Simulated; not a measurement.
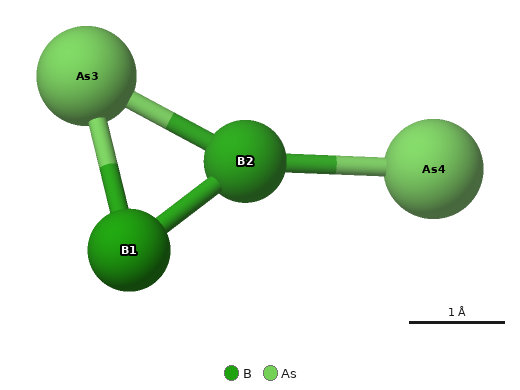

The structure (ball-and-stick view, seen at a tilt; atoms are numbered from 1 in the order of the input). Bond lengths as drawn: As–B 1.90 to 2.02 Å and B–B 1.67 Å.

B2As2: single-point calculation

System: B2As2, multiplicity 5.
Method: UKS LC-wPBE with omega 0.3 1/bohr/def2-TZVP.

The geometry comes from this level: B3LYP-D4/def2-SVP.

## Input file
```yaml
crystal:
  periodic: [false, false, false]
  atoms:
    - {symbol: B, position_ang: [-1.411479, -0.124261, 0.367501]}
    - {symbol: B, position_ang: [0.224366, -0.027705, 0.072369]}
    - {symbol: As, position_ang: [-0.801818, 0.525157, -1.432686]}
    - {symbol: As, position_ang: [1.988919, -0.373190, 0.992816]}
basis:
  gaussian: {orbitals: def2-TZVP, initial_orbitals: start.molden}
magnetization: {spin_polarized: true, initial_magnetization: 4}
hamiltonian: {xc: {name: LC-wPBE, parameters: {omega: 0.3}}}
scf: {omitted_lower_state_checks: [starts]}
output: {orbitals: {seedname: orbitals}}
```

Command:
```bash
dft run in.yaml --threads 2 --pin off --events-out ev --progress --plain --max-ram 4352MiB
```

## What the program printed
```
Error: YAML parse error: error: line 11 column 19: hamiltonian.xc: the parameter omega has a unit: it is given as 0.3/bohr or 0.3/angstrom
  --> <input>:11:19
   |
 9 |   gaussian: {orbitals: def2-TZVP, initial_orbitals: start.molden}
10 | magnetization: {spin_polarized: true, initial_magnetization: 4}
11 | hamiltonian: {xc: {name: LC-wPBE, parameters: {omega: 0.3}}}
   |                   ^ hamiltonian.xc: the parameter omega has a unit: it is given as 0.3/bohr or 0.3/angstrom
12 | scf: {omitted_lower_state_checks: [starts]}
13 | output: {orbitals: {seedname: orbitals}}
   |
```

## What the run reported

```csv
quantity,value
outcome,refused by the program
hardware,"2 threads of Intel Xeon @ 2.50GHz, 108 GiB of memory available, shared host"
```

The program refused the input: “YAML parse error: error: line 11 column 19: hamiltonian.xc: the parameter omega has a unit: it is given as 0.3/bohr or 0.3/angstrom --> <input>:11:19 | 9 | gaussian: {orbitals: def2-TZVP, initial_orbitals: start.molden} 10 | magnetization: {spin_polarized: true, initial_magnetization: 4} 11 | hamiltonian: {xc: {name: …”

Run time: the run behind this (4 atoms in its input) lasted 0.05 s of wall time on 2 threads of Intel Xeon Platinum 8259CL. The machine was shared, so the time is rough. The program was a development build.
